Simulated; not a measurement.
Geometry relaxation of SnO (part 1 of 2)

System: SnO (slab, 8 atoms in the cell).
Method: DFT PBE+D3(BJ), scalar-relativistic, plane waves, PAW, PAW set soft_1, no spin polarisation.

The input holds or restrains some coordinates. Forces given for the steps count only the free coordinates. Figures and captions count atoms from 1; the log counts them from 0 in places.

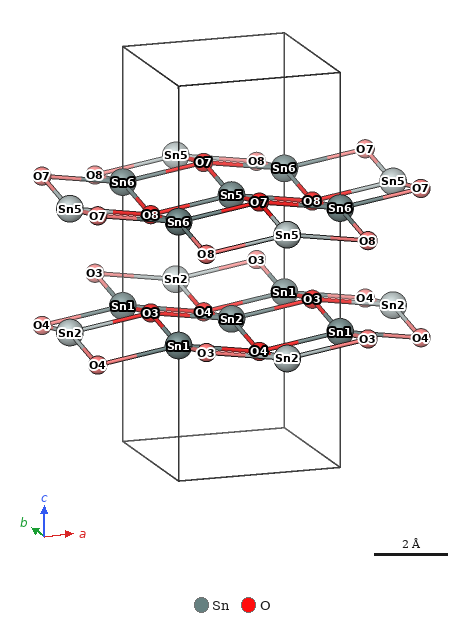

The structure as given in the input (ball-and-stick view of the cell of the calculation, with the vacuum cut short, seen slightly off an axis; neighbours outside the cell are drawn fainter; atoms are numbered from 1 in the order of the input). An atom can appear more than once, as a periodic image.

Summary

| quantity | value |
| --- | --- |
| outcome | converged under the restraints of the input |
| electrons treated | 80 |
| free energy | −26363.6949 eV |
| work function, top face | 3.83 eV |
| work function, bottom face | 3.83 eV |
| Fermi energy | 0.797 eV |
| gap on the k-point mesh | none (metallic) |
| final volume | 422.82 Å³ |
| work function (upper face) | 3.83 eV |
| largest force (length of the vector) at the end, held atoms and coordinates included | 0.001 eV/Å |
| hardware | 1 thread of Arm Neoverse V1, 24 GiB of memory available, shared host |
| wall time | 3.3 min |
| peak memory | 0.55 GiB |

Notes

Warnings of the run: the exchange-correlation potential is rough where the density is thin.

Input file
```yaml
crystal:
  lattice:
    - [4.7229721006, 0.0, 0.0]
    - [0.0, 4.7229721006, 0.0]
    - [0.0, 0.0, 18.9549999963]
  atoms:
    - { symbol: Sn, position: [0.0, 0.0, 0.2565945661] }
    - { symbol: Sn, position: [0.5, 0.5, 0.2565945661] }
    - { symbol: O, position: [0.0, 0.5, 0.2757847533] }
    - { symbol: O, position: [0.5, 0.0, 0.2374043788] }
    - { symbol: Sn, position: [-0.5, 0.5, 0.4426932207] }
    - { symbol: Sn, position: [0.0, 1.0, 0.4426932207] }
    - { symbol: O, position: [-0.5, 1.0, 0.461883408] }
    - { symbol: O, position: [0.0, 0.5, 0.4235030335] }
basis:
  ecutwfc: 420
kpoints:
  mp_grid: { grid: [7, 7, 1] }
hamiltonian:
  xc: pbe
  pseudopotentials: { kind: paw, paw: { folder: soft_1 } }
  dispersion: d3bj
scf:
  occupations: { method: gaussian, width: 0.05 }
output:
  forces: true
  eigenvalues: true
  write_density: true
  write_potential: true
  elf: true
  volumetric_format: npy
relax:
  adjacent_minimum: "off"
  f_tol: 0.003
  max_steps: 20
  constraints: [{ site: 3 }, { sites: [0, 1, 2, 4, 5, 6, 7], fix: xy }]
efield:
  axis: 3
  dipole_correction: true
  ramp_width: 0.04
```

Launched with:
```bash
dft run input.yaml --threads 1 --pin off --max-ram 3072MiB --backend cpu --events-out ev --progress --plain --runs-dir out
```

What the program printed
```
Engine: dft, aarch64-unknown-linux-gnu
Pseudopotentials: kind: paw
Pseudopotential: Sn, paw, valence charge 14, recommended cutoff 420 eV (normal), [file]
Pseudopotential: O, paw, valence charge 6, recommended cutoff 420 eV (normal), [file]
Functional definition: PBE
  parameter kappa = 0.804
  parameter beta = 0.06672455060314922
  exchange = pbe_x(kappa = kappa, mu = beta*pi^2/3)
  correlation = pbe_c(beta = beta)
Crystal: 8 atoms, lattice volume = 422.819 Å³
Basis set: ecut = 420 eV, 8295 PW (Γ), exchange–correlation on 64×64×256 points (8 copies of the dense FFT grid, shifted against one another)
Bands: 48, of which v1, the nominal top of the filled ones, is band 40 counted from 1 (39 counted from 0)
Symmetry: 8 space group operations
k-points: 10 of 49
Non-local potential: Sn, projectors of the file, l = 0: 2, l = 1: 2, l = 2: 2, l = 3: 1
Non-local potential: O, projectors of the file, l = 0: 2, l = 1: 2, l = 2: 1
PAW form: soft (Blöchl's): semilocal exchange-correlation on the pseudo side does not see the compensation charge
PAW one-centre angular grid: Sn, 590 points (default); XC on 64 Gauss nodes
PAW one-centre angular grid: O, 110 points (default); XC on 64 Gauss nodes
Initial density: superposition of atomic densities (neutral atoms: chi_scale 0, normalization atom)
Initial wavefunctions: pseudopotential atomic-orbital guess
Functional: x = pbe(κ = 0.804, μ = 0.2195149727645171), c = pbe(β = 0.06672455060314922)
SCF iter   1: F=—  HF=-26372.601537 eV  |F-HF|=—  |Δ(HF+E_count)|=         —  Δρ=8.62e-2  dr2=4.06e1  ethr=3.10e-3  p=0.000 e·Å  D=1.49e-6 V/Å  ΔV_dip=-0.00 eV  dr2_dipole=1.50e-8  V_vac-E_F(+/−)=5.94/5.94 eV  ⟨swp⟩=8.0  Hψ=1866  notcnv=0
efield: sawtooth ramp at fractional position 0.8296 (placed from the atoms, in the widest stretch of the axis that holds none; the zero of the levels goes with the place), width 0.0400; the density the first Hamiltonian is built on has a dipole p = 0.000 e·Å; the dipole correction subtracts the counter field D = 1.49e-6 V/Å, which shifts the + side's vacuum level by -0.00 eV against the − side's; the planar-averaged density in the ramp window peaks in size at 1.6e-6 e/Å³
preconditioner: auto → Resta (q_TF=auto, 2.067 Å⁻¹)  ε∞=1.9  [insulator: Δε(μ)=0.948 eV  Ē_g=17.107 eV  σ=0.050 eV  W_gap=1.00  n_scr=68 (ndim 8)  ℏωp=16.2 eV  f_vac=0.586  D(μ)=0.00/eV (n_scr^D=0)  ε∞_Penn≈1.9  vacuum switching on, ρ_ref=2.1e-2 e/Å³]
SCF iter   2: F=—  HF=-26367.698142 eV  |F-HF|=—  |Δ(HF+E_count)|=    4.90e0  Δρ=9.07e-2  dr2=2.81e1  ethr=3.10e-3  p=-0.000 e·Å  D=-5.81e-5 V/Å  ΔV_dip=0.00 eV  dr2_dipole=1.33e-6  V_vac-E_F(+/−)=3.28/3.28 eV  ⟨swp⟩=4.6  Hψ=1301  notcnv=0  defer=28
preconditioner: auto → LDOS  [metal: Δε(μ)=0.043 eV  Ē_g=16.641 eV  σ=0.050 eV  W_gap=0.40  n_scr=68 (ndim 8)  ℏωp=16.2 eV  f_vac=0.599  D(μ)=10.28/eV (n_scr^D=68)  β→1.0]
SCF iter   3: F=—  HF=-26363.090811 eV  |F-HF|=—  |Δ(HF+E_count)|=    4.61e0  Δρ=1.37e-2  dr2=1.69e0  ethr=3.10e-3  p=0.000 e·Å  D=4.34e-5 V/Å  ΔV_dip=-0.00 eV  dr2_dipole=1.40e-7  V_vac-E_F(+/−)=4.33/4.33 eV  ⟨swp⟩=4.0  Hψ=989  notcnv=0  defer=24
SCF iter   4: F=—  HF=-26363.080695 eV  |F-HF|=—  |Δ(HF+E_count)|=   1.01e-2  Δρ=1.65e-2  dr2=1.89e0  ethr=2.11e-3  p=-0.000 e·Å  D=-2.20e-5 V/Å  ΔV_dip=0.00 eV  dr2_dipole=3.94e-9  V_vac-E_F(+/−)=3.29/3.29 eV  ⟨swp⟩=3.0  Hψ=809  notcnv=0  defer=27
SCF iter   5: F=—  HF=-26362.853565 eV  |F-HF|=—  |Δ(HF+E_count)|=   2.27e-1  Δρ=9.02e-3  dr2=5.46e-1  ethr=2.11e-3  p=0.000 e·Å  D=1.07e-6 V/Å  ΔV_dip=-0.00 eV  dr2_dipole=8.57e-9  V_vac-E_F(+/−)=3.52/3.52 eV  ⟨swp⟩=2.0  Hψ=528  notcnv=0  defer=27
SCF iter   6: F=—  HF=-26362.767330 eV  |F-HF|=—  |Δ(HF+E_count)|=   8.62e-2  Δρ=1.05e-3  dr2=6.67e-3  ethr=6.82e-4  p=-0.000 e·Å  D=-2.24e-6 V/Å  ΔV_dip=0.00 eV  dr2_dipole=1.75e-8  V_vac-E_F(+/−)=3.73/3.73 eV  ⟨swp⟩=2.5  Hψ=634  notcnv=0  defer=27
SCF iter   7: F=—  HF=-26362.767609 eV  |F-HF|=—  |Δ(HF+E_count)|=   2.79e-4  Δρ=2.80e-4  dr2=5.99e-4  ethr=8.33e-6  p=-0.000 e·Å  D=-2.83e-6 V/Å  ΔV_dip=0.00 eV  dr2_dipole=5.23e-9  V_vac-E_F(+/−)=3.75/3.75 eV  ⟨swp⟩=2.2  Hψ=749  notcnv=0  defer=25
SCF iter   8: F=—  HF=-26362.767573 eV  |F-HF|=—  |Δ(HF+E_count)|=   3.56e-5  Δρ=1.68e-4  dr2=1.93e-4  ethr=7.49e-7  p=-0.000 e·Å  D=-7.36e-6 V/Å  ΔV_dip=0.00 eV  dr2_dipole=9.17e-9  V_vac-E_F(+/−)=3.74/3.74 eV  ⟨swp⟩=2.1  Hψ=515  notcnv=0  defer=25
SCF iter   9: F=—  HF=-26362.767470 eV  |F-HF|=—  |Δ(HF+E_count)|=   1.04e-4  Δρ=3.32e-5  dr2=8.67e-6  ethr=2.41e-7  p=-0.000 e·Å  D=-2.00e-6 V/Å  ΔV_dip=0.00 eV  dr2_dipole=1.10e-9  V_vac-E_F(+/−)=3.73/3.73 eV  ⟨swp⟩=2.0  Hψ=570  notcnv=0  defer=25
iter 10 did not close the SCF: its close was put off until two iterations running show no level that it waits for move by more than its bar (scf_convergence_deferred on its scf_iter line)
SCF iter  10: F=-26362.767468 eV  HF=-26362.767468 eV  |F-HF|=1.30e-8  |Δ(HF+E_count)|=   1.22e-6  Δρ=4.21e-6  dr2=8.33e-8  ethr=2.81e-10  p=-0.000 e·Å  D=-2.41e-6 V/Å  ΔV_dip=0.00 eV  dr2_dipole=1.86e-9  V_vac-E_F(+/−)=3.73/3.73 eV  ⟨swp⟩=20.2  Hψ=4561  notcnv=0
iter 11 did not close the SCF: its close was put off until two iterations running show no level that it waits for move by more than its bar (scf_convergence_deferred on its scf_iter line)
SCF iter  11: F=-26362.767468 eV  HF=-26362.767468 eV  |F-HF|=2.98e-9  |Δ(HF+E_count)|=   2.32e-8  Δρ=1.55e-6  dr2=1.27e-8  ethr=1.04e-10  p=0.000 e·Å  D=2.25e-6 V/Å  ΔV_dip=-0.00 eV  dr2_dipole=6.84e-10  V_vac-E_F(+/−)=3.73/3.73 eV  ⟨swp⟩=9.6  Hψ=3552  notcnv=0
SCF iter  12: F=-26362.767468 eV  HF=-26362.767468 eV  |F-HF|=8.22e-10  |Δ(HF+E_count)|=   1.02e-8  Δρ=4.44e-7  dr2=1.03e-9  ethr=1.59e-11  p=0.000 e·Å  D=3.66e-7 V/Å  ΔV_dip=-0.00 eV  dr2_dipole=1.04e-10  V_vac-E_F(+/−)=3.73/3.73 eV  ⟨swp⟩=8.2  Hψ=3309  notcnv=0
SCF 1 converged in 12 iterations: F = -26362.767468 eV  dr2 = 1.03e-9
  greatest PAW one-centre occupation: 0.994 electrons in one spin orbital (limit 2), on the Sn atom at site 1 (counted from 0), in its partial waves of l = 2
relax step   1: F+E_penalty+E_count = -26362.76746837 eV  Δ(F+E_penalty+E_count) = +0.000e0 eV  max|allowed force component| = 1.327e0 eV/Å  Δτ_max = 0.0000 Å  (12 SCF iters, dr2 threshold 2.25e-7 eV, accepted)
Initial density: handed on by an earlier stage of this run
Initial wavefunctions: those handed on with the density
iter 1 solved again at ethr=2.67e-4 eV; its pass at ethr=3.10e-3 eV (dr2=2.14e-1 eV) is discarded
SCF iter   1: F=—  HF=-26363.416507 eV  |F-HF|=—  |Δ(HF+E_count)|=         —  Δρ=5.92e-3  dr2=2.15e-1  ethr=2.67e-4  p=-0.000 e·Å  D=-2.11e-6 V/Å  ΔV_dip=0.00 eV  dr2_dipole=8.19e-5  V_vac-E_F(+/−)=3.69/3.69 eV  ⟨swp⟩=1.3  Hψ=1831  notcnv=0  defer=21
efield: sawtooth ramp at fractional position 0.8296 (handed on by an earlier solve), width 0.0400; the density the first Hamiltonian is built on has a dipole p = -0.000 e·Å; the dipole correction subtracts the counter field D = -2.11e-6 V/Å, which shifts the + side's vacuum level by +0.00 eV against the − side's; the planar-averaged density in the ramp window peaks in size at 1.0e-6 e/Å³
preconditioner: auto → LDOS  [metal: Δε(μ)=0.031 eV  Ē_g=16.696 eV  σ=0.050 eV  W_gap=0.33  n_scr=68 (ndim 8)  ℏωp=16.2 eV  f_vac=0.611  D(μ)=9.38/eV (n_scr^D=68)  β→1.0]
SCF iter   2: F=—  HF=-26363.336265 eV  |F-HF|=—  |Δ(HF+E_count)|=   8.02e-2  Δρ=3.04e-3  dr2=4.27e-2  ethr=2.67e-4  p=0.002 e·Å  D=9.65e-4 V/Å  ΔV_dip=-0.02 eV  dr2_dipole=2.87e-6  V_vac-E_F(+/−)=3.76/3.78 eV  ⟨swp⟩=3.2  Hψ=968  notcnv=0  defer=21
SCF iter   3: F=—  HF=-26363.334879 eV  |F-HF|=—  |Δ(HF+E_count)|=   1.39e-3  Δρ=1.26e-3  dr2=9.51e-3  ethr=5.34e-5  p=0.003 e·Å  D=1.12e-3 V/Å  ΔV_dip=-0.02 eV  dr2_dipole=1.19e-5  V_vac-E_F(+/−)=3.80/3.82 eV  ⟨swp⟩=2.8  Hψ=937  notcnv=0  defer=25
SCF iter   4: F=—  HF=-26363.333771 eV  |F-HF|=—  |Δ(HF+E_count)|=   1.11e-3  Δρ=4.64e-4  dr2=1.56e-3  ethr=1.19e-5  p=0.003 e·Å  D=1.32e-3 V/Å  ΔV_dip=-0.03 eV  dr2_dipole=3.70e-7  V_vac-E_F(+/−)=3.82/3.84 eV  ⟨swp⟩=2.0  Hψ=898  notcnv=0  defer=28
SCF iter   5: F=—  HF=-26363.333478 eV  |F-HF|=—  |Δ(HF+E_count)|=   2.92e-4  Δρ=1.35e-4  dr2=2.42e-4  ethr=1.95e-6  p=0.003 e·Å  D=1.43e-3 V/Å  ΔV_dip=-0.03 eV  dr2_dipole=4.61e-7  V_vac-E_F(+/−)=3.83/3.86 eV  ⟨swp⟩=2.0  Hψ=597  notcnv=0  defer=28
SCF iter   6: F=-26363.333445 eV  HF=-26363.333469 eV  |F-HF|=2.41e-5  |Δ(HF+E_count)|=   9.41e-6  Δρ=6.12e-5  dr2=3.59e-5  ethr=1.25e-7  p=0.004 e·Å  D=1.52e-3 V/Å  ΔV_dip=-0.03 eV  dr2_dipole=6.42e-9  V_vac-E_F(+/−)=3.85/3.88 eV  ⟨swp⟩=20.5  Hψ=5093  notcnv=0
SCF 2 converged in 6 iterations: F = -26363.333445 eV  dr2 = 3.59e-5
[... from here on the iterations of each SCF are left out, up to the last one ...]
relax step   2: F+E_penalty+E_count = -26363.33344478 eV  Δ(F+E_penalty+E_count) = -5.660e-1 eV  max|allowed force component| = 7.481e-1 eV/Å  Δτ_max = 0.1949 Å  (6 SCF iters, dr2 threshold 1.00e-4 eV, accepted)
efield: sawtooth ramp at fractional position 0.8296 (handed on by an earlier solve), width 0.0400; the density the first Hamiltonian is built on has a dipole p = 0.004 e·Å; the dipole correction subtracts the counter field D = 1.52e-3 V/Å, which shifts the + side's vacuum level by -0.03 eV against the − side's; the planar-averaged density in the ramp window peaks in size at 9.3e-7 e/Å³
preconditioner: auto → LDOS  [insulator: Δε(μ)=0.078 eV  Ē_g=16.862 eV  σ=0.050 eV  W_gap=0.57  n_scr=68 (ndim 8)  ℏωp=16.2 eV  f_vac=0.627  D(μ)=10.69/eV (n_scr^D=84)  ε∞_Penn≈1.9  β→1.0]
SCF 3 converged in 7 iterations: F = -26363.519273 eV  dr2 = 9.61e-6
relax step   3: F+E_penalty+E_count = -26363.51927306 eV  Δ(F+E_penalty+E_count) = -1.858e-1 eV  max|allowed force component| = 6.820e-1 eV/Å  Δτ_max = 0.1950 Å  (7 SCF iters, dr2 threshold 3.50e-5 eV, accepted)
efield: sawtooth ramp at fractional position 0.8296 (handed on by an earlier solve), width 0.0400; the density the first Hamiltonian is built on has a dipole p = 0.015 e·Å; the dipole correction subtracts the counter field D = 6.38e-3 V/Å, which shifts the + side's vacuum level by -0.12 eV against the − side's; the planar-averaged density in the ramp window peaks in size at 1.9e-6 e/Å³
preconditioner: auto → LDOS  [metal: Δε(μ)=0.047 eV  Ē_g=16.913 eV  σ=0.050 eV  W_gap=0.45  n_scr=68 (ndim 8)  ℏωp=16.2 eV  f_vac=0.614  D(μ)=5.20/eV (n_scr^D=28)  β→1.0]
SCF 4 converged in 6 iterations: F = -26363.682377 eV  dr2 = 1.99e-5
relax step   4: F+E_penalty+E_count = -26363.68237711 eV  Δ(F+E_penalty+E_count) = -1.631e-1 eV  max|allowed force component| = 8.759e-2 eV/Å  Δτ_max = 0.1934 Å  (6 SCF iters, dr2 threshold 1.00e-4 eV, accepted)
efield: sawtooth ramp at fractional position 0.8296 (handed on by an earlier solve), width 0.0400; the density the first Hamiltonian is built on has a dipole p = 0.006 e·Å; the dipole correction subtracts the counter field D = 2.63e-3 V/Å, which shifts the + side's vacuum level by -0.05 eV against the − side's; the planar-averaged density in the ramp window peaks in size at 1.1e-6 e/Å³
preconditioner: auto → LDOS  [metal: Δε(μ)=0.044 eV  Ē_g=16.863 eV  σ=0.050 eV  W_gap=0.44  n_scr=68 (ndim 8)  ℏωp=16.2 eV  f_vac=0.617  D(μ)=4.83/eV (n_scr^D=20)  β→1.0]
SCF 5 converged in 7 iterations: F = -26363.693739 eV  dr2 = 4.32e-7
relax step   5: F+E_penalty+E_count = -26363.69373890 eV  Δ(F+E_penalty+E_count) = -1.136e-2 eV  max|allowed force component| = 2.213e-2 eV/Å  Δτ_max = 0.1135 Å  (7 SCF iters, dr2 threshold 4.79e-7 eV, accepted)
efield: sawtooth ramp at fractional position 0.8296 (handed on by an earlier solve), width 0.0400; the density the first Hamiltonian is built on has a dipole p = 0.003 e·Å; the dipole correction subtracts the counter field D = 1.22e-3 V/Å, which shifts the + side's vacuum level by -0.02 eV against the − side's; the planar-averaged density in the ramp window peaks in size at 1.9e-6 e/Å³
preconditioner: auto → LDOS  [metal: Δε(μ)=0.034 eV  Ē_g=16.865 eV  σ=0.050 eV  W_gap=0.35  n_scr=68 (ndim 8)  ℏωp=16.2 eV  f_vac=0.617  D(μ)=4.83/eV (n_scr^D=20)  β→1.0]
SCF 6 converged in 8 iterations: F = -26363.694524 eV  dr2 = 5.14e-9
relax step   6: F+E_penalty+E_count = -26363.69452443 eV  Δ(F+E_penalty+E_count) = -7.855e-4 eV  max|allowed force component| = 3.171e-2 eV/Å  Δτ_max = 0.0514 Å  (8 SCF iters, accepted)
efield: sawtooth ramp at fractional position 0.8296 (handed on by an earlier solve), width 0.0400; the density the first Hamiltonian is built on has a dipole p = 0.001 e·Å; the dipole correction subtracts the counter field D = 4.02e-4 V/Å, which shifts the + side's vacuum level by -0.01 eV against the − side's; the planar-averaged density in the ramp window peaks in size at 2.0e-6 e/Å³
preconditioner: auto → LDOS  [metal: Δε(μ)=0.033 eV  Ē_g=16.859 eV  σ=0.050 eV  W_gap=0.34  n_scr=68 (ndim 8)  ℏωp=16.2 eV  f_vac=0.617  D(μ)=5.03/eV (n_scr^D=20)  β→1.0]
SCF 7 converged in 6 iterations: F = -26363.694861 eV  dr2 = 1.76e-8
relax step   7: F+E_penalty+E_count = -26363.69486051 eV  Δ(F+E_penalty+E_count) = -3.361e-4 eV  max|allowed force component| = 1.892e-3 eV/Å  Δτ_max = 0.0108 Å  (6 SCF iters, dr2 threshold 6.42e-8 eV, accepted)
efield: sawtooth ramp at fractional position 0.8296 (handed on by an earlier solve), width 0.0400; the density the first Hamiltonian is built on has a dipole p = 0.000 e·Å; the dipole correction subtracts the counter field D = 2.06e-4 V/Å, which shifts the + side's vacuum level by -0.00 eV against the − side's; the planar-averaged density in the ramp window peaks in size at 2.0e-6 e/Å³
preconditioner: auto → LDOS  [metal: Δε(μ)=0.033 eV  Ē_g=16.861 eV  σ=0.050 eV  W_gap=0.34  n_scr=68 (ndim 8)  ℏωp=16.2 eV  f_vac=0.617  D(μ)=5.01/eV (n_scr^D=20)  β→1.0]
SCF 8 converged in 2 iterations: F = -26363.694861 eV  dr2 = 7.94e-9
relax step   8: F+E_penalty+E_count = -26363.69486051 eV  Δ(F+E_penalty+E_count) = -3.696e-9 eV  max|allowed force component| = 1.861e-3 eV/Å  Δτ_max = 0.0000 Å  (2 SCF iters, accepted)
SCF iter   1: F=—  HF=-26363.694995 eV  |F-HF|=—  |Δ(HF+E_count)|=         —  Δρ=2.13e-4  dr2=4.15e-4  ethr=5.06e-6  p=0.000 e·Å  D=2.01e-4 V/Å  ΔV_dip=-0.00 eV  dr2_dipole=9.55e-5  V_vac-E_F(+/−)=3.83/3.83 eV  ⟨swp⟩=2.3  Hψ=909  notcnv=0  defer=15
efield: sawtooth ramp at fractional position 0.8296 (handed on by an earlier solve), width 0.0400; the density the first Hamiltonian is built on has a dipole p = 0.000 e·Å; the dipole correction subtracts the counter field D = 2.01e-4 V/Å, which shifts the + side's vacuum level by -0.00 eV against the − side's; the planar-averaged density in the ramp window peaks in size at 2.1e-6 e/Å³
preconditioner: auto → LDOS  [metal: Δε(μ)=0.033 eV  Ē_g=16.862 eV  σ=0.050 eV  W_gap=0.34  n_scr=68 (ndim 8)  ℏωp=16.2 eV  f_vac=0.617  D(μ)=4.99/eV (n_scr^D=20)  β→1.0]
SCF iter   2: F=—  HF=-26363.694960 eV  |F-HF|=—  |Δ(HF+E_count)|=   3.48e-5  Δρ=1.54e-4  dr2=2.36e-4  ethr=5.19e-7  p=0.001 e·Å  D=3.08e-4 V/Å  ΔV_dip=-0.01 eV  dr2_dipole=6.19e-5  V_vac-E_F(+/−)=3.82/3.83 eV  ⟨swp⟩=3.0  Hψ=973  notcnv=0  defer=15
SCF iter   3: F=—  HF=-26363.694943 eV  |F-HF|=—  |Δ(HF+E_count)|=   1.71e-5  Δρ=4.01e-5  dr2=1.61e-5  ethr=2.95e-7  p=0.000 e·Å  D=1.73e-4 V/Å  ΔV_dip=-0.00 eV  dr2_dipole=3.36e-6  V_vac-E_F(+/−)=3.83/3.83 eV  ⟨swp⟩=3.0  Hψ=881  notcnv=0  defer=15
SCF iter   4: F=—  HF=-26363.694867 eV  |F-HF|=—  |Δ(HF+E_count)|=   7.58e-5  Δρ=6.83e-6  dr2=3.13e-7  ethr=2.01e-8  p=0.000 e·Å  D=1.50e-4 V/Å  ΔV_dip=-0.00 eV  dr2_dipole=8.00e-9  V_vac-E_F(+/−)=3.83/3.83 eV  ⟨swp⟩=3.0  Hψ=892  notcnv=0  defer=15
SCF iter   5: F=—  HF=-26363.694873 eV  |F-HF|=—  |Δ(HF+E_count)|=   6.09e-6  Δρ=2.10e-6  dr2=2.30e-8  ethr=3.92e-10  p=0.000 e·Å  D=1.23e-4 V/Å  ΔV_dip=-0.00 eV  dr2_dipole=5.92e-9  V_vac-E_F(+/−)=3.83/3.83 eV  ⟨swp⟩=2.9  Hψ=865  notcnv=0  defer=15
SCF iter   6: F=-26363.694873 eV  HF=-26363.694873 eV  |F-HF|=2.66e-9  |Δ(HF+E_count)|=   5.97e-8  Δρ=5.77e-7  dr2=3.66e-9  ethr=1.12e-11  p=0.000 e·Å  D=1.04e-4 V/Å  ΔV_dip=-0.00 eV  dr2_dipole=1.79e-9  V_vac-E_F(+/−)=3.83/3.83 eV  ⟨swp⟩=15.5  Hψ=3613  notcnv=0
SCF 9 converged in 6 iterations: F = -26363.694873 eV  dr2 = 3.66e-9
relax step   9: F+E_penalty+E_count = -26363.69487318 eV  Δ(F+E_penalty+E_count) = -1.267e-5 eV  max|allowed force component| = 6.784e-4 eV/Å  Δτ_max = 0.0058 Å  (6 SCF iters, accepted)
```

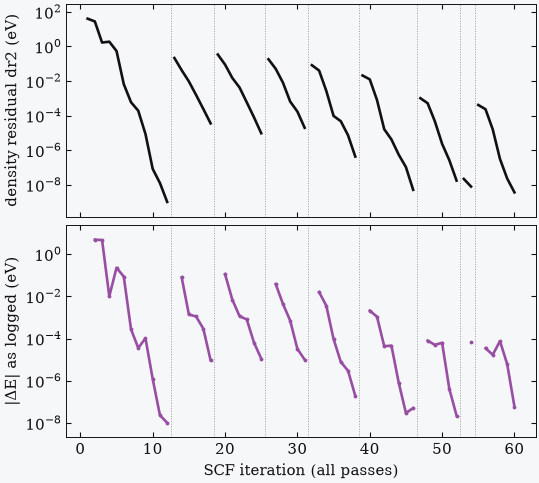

Convergence of the self-consistent field: density residual dr2 and size of the energy change against the SCF iteration. The dotted lines part the SCF passes of the relaxation: geometry steps, rejected trials and re-solves on a re-selected basis. The 9 passes take 2 to 12 iterations each, 60 in all.

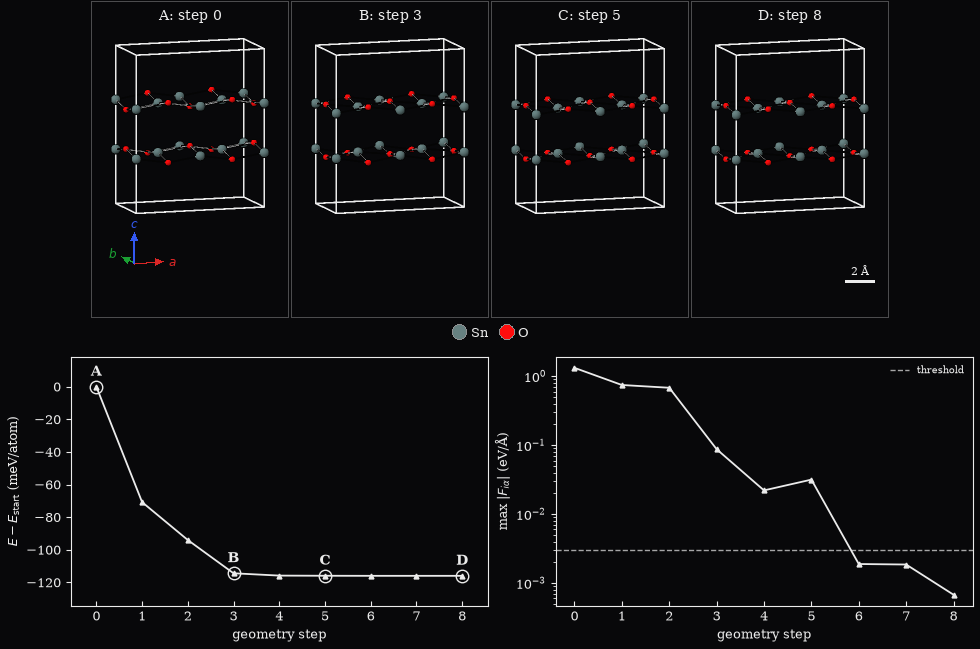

Frames of the restrained relaxation (ball-and-stick view of the 2 × 1 repeat of the cell, with the vacuum cut short, seen slightly off an axis) above the curves, on which the letters mark them (the first geometry is step 0 here and step 1 in the log).
